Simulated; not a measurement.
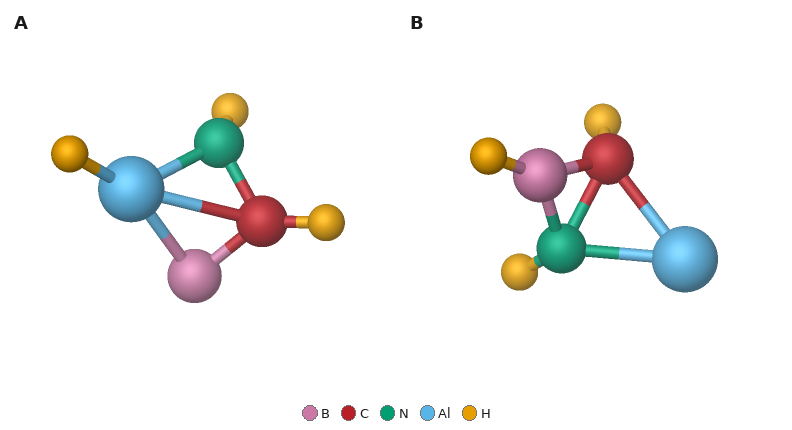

2 stationary structures of one formula. Geometries: PBE0-D4/def2-TZVP. Electronic energies: ωB97M-V/def2-TZVPP, without zero-point energy. No frequency run is at hand to confirm each as a minimum. Each is one conformer, not always the lowest.

> Which structure is the most stable?

B is lowest (C1); A lies 40.7 kcal/mol above it (C1).

Time and hardware: of two timed runs behind this (wB97M-V/def2-TZVPP), the shorter needed 8 s of wall time and the longer 9.5 s, on 2 threads of Arm Neoverse V2. Shared hosts; development build.
